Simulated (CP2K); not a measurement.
# C2H9B2N (SMILES BCBNC) at PM3

Aim: the energy change on altering one bond length of C2H9B2N at PM3, from 2 runs. 

The results are computed with CP2K 2026.2.

3 further runs of the same task are left out: 3 set aside as unsound or not needed.

**1. The system as given**

The species is C2H9B2N (14 atoms), meant as a singlet with charge 0. SMILES: `BCBNC`. The shape is that of a GFN2-xTB optimisation. This is one conformer, not always the lowest.

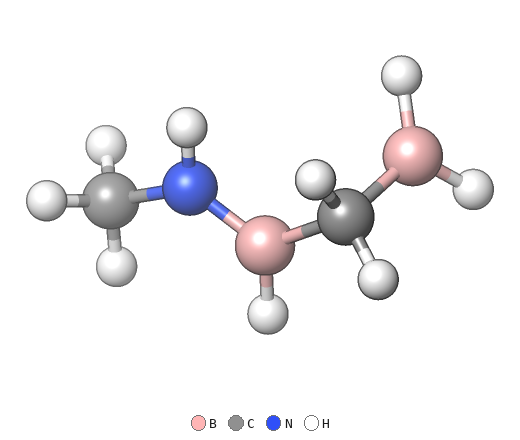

Viewed from a chosen angle; boron pink, carbon grey, nitrogen blue, hydrogen white.

**2. A single-point energy at PM3**

run.inp reads:

```
&FORCE_EVAL
  METHOD QS
  &DFT
    &QS
      METHOD PM3
      EPS_DEFAULT 1.0E-10
      &SE
        &COULOMB
          CUTOFF [angstrom] 50
          RC_RANGE [angstrom] 0
        &END COULOMB
        &EXCHANGE
          CUTOFF [angstrom] 50
          RC_RANGE [angstrom] 0
        &END EXCHANGE
      &END SE
    &END QS
    # cluster boundary conditions
    &POISSON
      PERIODIC NONE
      POISSON_SOLVER ANALYTIC
    &END POISSON
    &SCF
      SCF_GUESS ATOMIC
      EPS_SCF 1.0E-06
      MAX_SCF 30
      &OT
        MINIMIZER DIIS
        PRECONDITIONER FULL_ALL
      &END OT
      &OUTER_SCF
        EPS_SCF 1.0E-06
        MAX_SCF 10
      &END OUTER_SCF
    &END SCF
    # extra output
    &PRINT
      &MOMENTS
        PERIODIC F
        REFERENCE COM
        MAX_MOMENT 1
      &END MOMENTS
      &MO_CUBES
        NLUMO 3
        NHOMO -1
        WRITE_CUBE F
      &END MO_CUBES
      &HIRSHFELD OFF
      &END HIRSHFELD
    &END PRINT
  &END DFT
  &SUBSYS
    # box in angstrom
    &CELL
      ABC 11.3 12.4 13.9
      PERIODIC NONE
    &END CELL
    &COORD
      UNIT bohr
      B      0.7190030     1.5427913     4.0744952
      C     -0.4243947     2.7091870     1.6321187
      B     -1.2441012     0.3415680    -0.0722820
      N      0.5000026    -0.7333460    -1.6847286
      C      0.1477955    -2.8558864    -3.3648274
      H      2.8790166     1.0541270     4.1772585
      H     -0.5699603     1.0522562     5.8066182
      H     -2.0886954     3.8596144     2.0004074
      H      0.9375687     3.8434573     0.5834151
      H     -3.2879345    -0.5116245     0.0154202
      H      2.2849057    -0.0560682    -1.7530044
      H      1.4008918    -4.4186332    -2.8531463
      H      0.5442411    -2.3222844    -5.3223758
      H     -1.7983012    -3.5051396    -3.2393307
    &END COORD
    &TOPOLOGY
      &CENTER_COORDINATES
      &END CENTER_COORDINATES
    &END TOPOLOGY
  &END SUBSYS
&END FORCE_EVAL
&GLOBAL
  PROJECT run
  RUN_TYPE ENERGY
  PRINT_LEVEL MEDIUM
&END GLOBAL
```

The run is started by

```bash
$ OMP_NUM_THREADS=1 cp2k.psmp -i run.inp -o run.out
```

Log:

```text
CP2K| version string:                                       CP2K version 2026.2
[...]
 GLOBAL| Method name                                                        CP2K
[...]
 GLOBAL| Run type                                                         ENERGY
[...]
                             - Atoms:                                         14
[...]
                             - Spherical basis functions:                     29
[...]
 Number of electrons:                                                         28
[...]
     1 OT DIIS     0.15E+00    0.0     0.28711795       -17.9742127452 -1.80E+01
[...]
     9 OT DIIS     0.15E+00    0.0     0.00000080       -24.0511375537 -8.68E-10
  *** SCF run converged in     9 steps ***
  Core-core repulsion energy [eV]:                           1901.41501498115167
  Core Hamiltonian energy [eV]:                              -965.26310266874191
  Two-electron integral energy [eV]:                        -3181.23329694385848
  Electronic energy [eV]:                                   -2555.87975114067103
  Total energy [eV]:                                         -654.46473615951959
  Atomic reference energy [eV]:                               653.77751464225730
  Heat of formation [kcal/mol]:                               -15.84770592554708
[...]
 SE_DIPOLE| Moment [Debye]         -1.09677553       0.75869853       1.56189078
 SE_DIPOLE| Derivative [a.u.]       0.00000000       0.00000000       0.00000000
 *** WARNING in qs_scf_post_se.F:140 :: Printing of MO cube files not ***
 *** implemented for Semi-Empirical method.                           ***
 ENERGY| Total FORCE_EVAL ( QS ) energy [hartree]            -24.051137553661505
[...]
```

It took 0.91 s on 1 thread of Arm Neoverse N1, shared host; peak memory 0.14 GiB.

**3. The distorted shape at the same level**

job.inp reads:

```
&FORCE_EVAL
   METHOD QS
   &DFT
      &QS
         METHOD PM3
         EPS_DEFAULT 1.0E-10
         &SE
            &COULOMB
               CUTOFF [angstrom] 50
               RC_RANGE [angstrom] 0
            &END COULOMB
            &EXCHANGE
               CUTOFF [angstrom] 50
               RC_RANGE [angstrom] 0
            &END EXCHANGE
         &END SE
      &END QS
      # no periodic images
      &POISSON
         PERIODIC NONE
         POISSON_SOLVER ANALYTIC
      &END POISSON
      # self-consistent field
      &SCF
         SCF_GUESS ATOMIC
         EPS_SCF 1.0E-06
         MAX_SCF 30
         &OT
            MINIMIZER DIIS
            PRECONDITIONER FULL_ALL
         &END OT
         &OUTER_SCF
            EPS_SCF 1.0E-06
            MAX_SCF 10
         &END OUTER_SCF
      &END SCF
      &PRINT
         &MOMENTS
            PERIODIC F
            REFERENCE COM
            MAX_MOMENT 1
         &END MOMENTS
         &MO_CUBES
            NLUMO 3
            NHOMO -1
            WRITE_CUBE F
         &END MO_CUBES
         &HIRSHFELD OFF
         &END HIRSHFELD
      &END PRINT
   &END DFT
   &SUBSYS
      # box in angstrom
      &CELL
         ABC 11.4 12.6 14.1
         PERIODIC NONE
      &END CELL
      &COORD
         UNIT bohr
         B      0.8829651     2.0163775     4.4154207
         C     -0.2604326     3.1827731     1.9730441
         B     -1.2441012     0.3415680    -0.0722820
         N      0.5000026    -0.7333460    -1.6847286
         C      0.1477955    -2.8558864    -3.3648274
         H      3.0429787     1.5277132     4.5181840
         H     -0.4059982     1.5258424     6.1475436
         H     -1.9247333     4.3332006     2.3413329
         H      1.1015308     4.3170434     0.9243406
         H     -3.2879345    -0.5116245     0.0154202
         H      2.2849057    -0.0560682    -1.7530044
         H      1.4008918    -4.4186332    -2.8531463
         H      0.5442411    -2.3222844    -5.3223758
         H     -1.7983012    -3.5051396    -3.2393307
      &END COORD
      &TOPOLOGY
         &CENTER_COORDINATES
         &END CENTER_COORDINATES
      &END TOPOLOGY
   &END SUBSYS
&END FORCE_EVAL

&GLOBAL
   PROJECT_NAME job
   RUN_TYPE ENERGY
   PRINT_LEVEL MEDIUM
&END GLOBAL
```

The run is started by

```bash
$ OMP_NUM_THREADS=1 cp2k.psmp -i job.inp > job.out 2>&1
```

Log:

```text
CP2K| version string:                                       CP2K version 2026.2
[...]
 GLOBAL| Method name                                                        CP2K
[...]
 GLOBAL| Run type                                                         ENERGY
[...]
                             - Atoms:                                         14
[...]
                             - Spherical basis functions:                     29
[...]
 Number of electrons:                                                         28
[...]
     1 OT DIIS     0.15E+00    0.0     0.29253130       -17.9673373337 -1.80E+01
[...]
     9 OT DIIS     0.15E+00    0.0     0.00000088       -24.0149839181 -1.24E-09
  *** SCF run converged in     9 steps ***
  Core-core repulsion energy [eV]:                           1845.25772582978129
  Core Hamiltonian energy [eV]:                              -963.19917781628442
  Two-electron integral energy [eV]:                        -3071.07898743450414
  Electronic energy [eV]:                                   -2498.73867153353649
  Total energy [eV]:                                         -653.48094570375520
  Atomic reference energy [eV]:                               653.77751464225730
  Heat of formation [kcal/mol]:                                 6.83904273364034
[...]
 SE_DIPOLE| Moment [Debye]         -0.91178889       1.21058834       2.09180838
 SE_DIPOLE| Derivative [a.u.]       0.00000000       0.00000000       0.00000000
 *** WARNING in qs_scf_post_se.F:140 :: Printing of MO cube files not ***
 *** implemented for Semi-Empirical method.                           ***
 ENERGY| Total FORCE_EVAL ( QS ) energy [hartree]            -24.014983918074634
[...]
```

Run time: 0.89 s. Hardware: 1 thread of Arm Neoverse N1, shared host; peak memory 0.14 GiB.

**4. What came out**

Level: PM3.

| quantity | value |
| --- | --- |
| first shape: total energy | -24.05114 Eh |
| first shape: dipole moment | 2.05 D |
| first shape: heat of formation | -15.8 kcal/mol |
| distorted shape: total energy | -24.01498 Eh |
| distorted shape: dipole moment | 2.58 D |
| distorted shape: heat of formation | 6.8 kcal/mol |
| energy change with the C2–B3 bond stretched from 1.604 to 1.924 Å | 0.984 eV |

With the C2–B3 bond stretched from 1.604 to 1.924 Å the energy rises by 0.98 eV (22.7 kcal/mol). The first shape isn't relaxed at this level, so the change isn't measured from a minimum.
